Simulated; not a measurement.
The input:

```
crystal:
  lattice:
    - [0.0, 3.3235543836, 3.3235543836]
    - [3.3235543836, 0.0, 3.3235543836]
    - [3.3235543836, 3.3235543836, 0.0]
  atoms:
    - { symbol: Fr, position: [0.0, 0.0, 0.0] }
    - { symbol: F, position: [0.25, 0.25, 0.25] }
basis:
  ecutwfc: 600
  ecutrho_ratio: 5
kpoints:
  mp_grid: { grid: [6, 6, 6] }
  band_path:
    path:
      - [[0.0, 0.0, 0.0], [-0.5, -0.5, 0.0], [-0.375, -0.375, 0.25]]
      - [[-0.375, 0.0, 0.375], [0.0, 0.0, 0.0], [0.0, 0.0, 0.5], [-0.5, -0.25, 0.25], [-0.5, -0.5, 0.0]]
    npoints: 14
hamiltonian:
  xc: pbesol
scf:
  occupations: { method: gaussian, width: 0.05 }
  n_extra_bands: 11
output:
  forces: true
  stress: true
  eigenvalues: true
  populations: true
  dos: { projected: true, de: 0.02, nscf_kmesh: { grid: [9, 9, 9] } }
  bader: false
  write_density: true
  write_potential: true
  elf: true
  volumetric_format: npy
```

Command:
```bash
dft run input.yaml --threads 4 --pin off --max-ram 4096MiB --backend cpu --events-out ev --progress --plain --runs-dir out
```

What does the calculation give for the electronic structure?

There is a gap; over the k points computed it is 4.06 eV. By projected weight, the top eV of the valence band is F 2p almost alone. The tallest peak in the window is at −6.2 eV; by projected weight it is Fr 6p almost alone.

The structure was built from a prototype or by substitution, so it need not be a known phase. Spin-orbit coupling is left out, which matters for Fr.

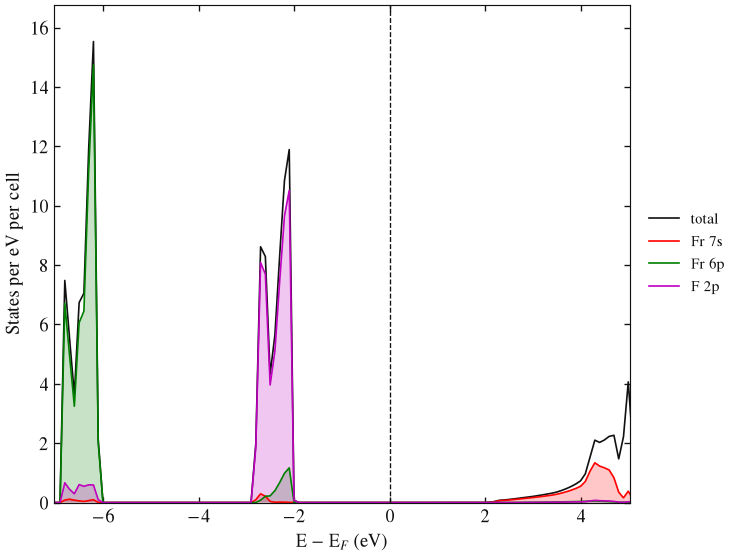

Density of states. Energies are counted from the Fermi level. The partial curves are projected on Löwdin-orthogonalised atomic shells; they sum to less than the total at higher energies, where shells without a projector contribute.

A run of the PBEsol single point behind this (2 atoms in its input) took 7 s of wall time on 4 threads of Arm Neoverse V1, with a peak memory of 0.55 GiB. The host was shared, so the time is rough. The program was a development build.
